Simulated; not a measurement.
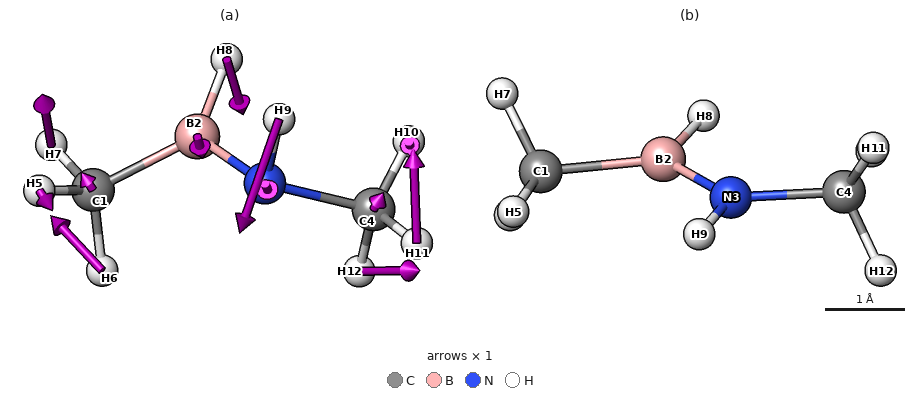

The structure of C2H8BN (coarse preliminary run) before (left) and after (right) a relaxation, at one scale. The purple arrows give the displacements, at their true length.

The picture is a ball-and-stick view, seen at a tilt.

The start comes from a force field.

Computed with RKS PBE-D4/def2-SVP.

The input:
```yaml
crystal:
  periodic: [false, false, false]
  atoms:
    - {symbol: C, position_ang: [-1.759300, 0.648400, 0.045900]}
    - {symbol: B, position_ang: [-0.267600, 0.594000, 0.382900]}
    - {symbol: N, position_ang: [0.382200, -0.768400, 0.451100]}
    - {symbol: C, position_ang: [1.579000, -0.831600, -0.510700]}
    - {symbol: H, position_ang: [-2.393600, 0.135200, 0.779200]}
    - {symbol: H, position_ang: [-1.989300, 0.263000, -0.966700]}
    - {symbol: H, position_ang: [-2.095800, 1.759400, 0.028700]}
    - {symbol: H, position_ang: [0.394400, 1.599900, 0.583700]}
    - {symbol: H, position_ang: [0.834500, -0.832300, 1.463400]}
    - {symbol: H, position_ang: [2.278000, -0.062400, -0.284000]}
    - {symbol: H, position_ang: [1.981600, -1.837400, -0.413700]}
    - {symbol: H, position_ang: [1.132800, -0.723000, -1.525800]}
basis:
  gaussian: {orbitals: def2-SVP}
hamiltonian: {xc: pbe, dispersion: d4}
relax: {f_tol: 0.03, max_steps: 200}
```

Describe what moved and what it gained.

Answer. The atom that moves furthest after the best rigid fit is H9 (1.59 Å). Largest moves by element: H 1.59 Å, N 0.46 Å, B 0.44 Å, C 0.31 Å. Among the contacts that change: B2–N3 1.511 → 1.403 Å, N3–C4 1.537 → 1.450 Å, N3–H9 1.111 → 1.025 Å, C1–B2 1.530 → 1.579 Å. Among the angles between lasting bonds that change: B2–N3–C4 110.1° → 127.7°, B2–N3–H9 105.6° → 118.4°, C4–N3–H9 104.5° → 113.8°. Among other motions, groups turn about C1–B2 by about 60°. After 20 accepted moves (22 points after the start) the energy has fallen by 1.789 eV. The largest force component goes from 3 to 0.021 eV/Å. The line search rejected the trial steps at points 12, 16 of the run, counted from 0. The run took of the order of 70 core-seconds on a shared host.
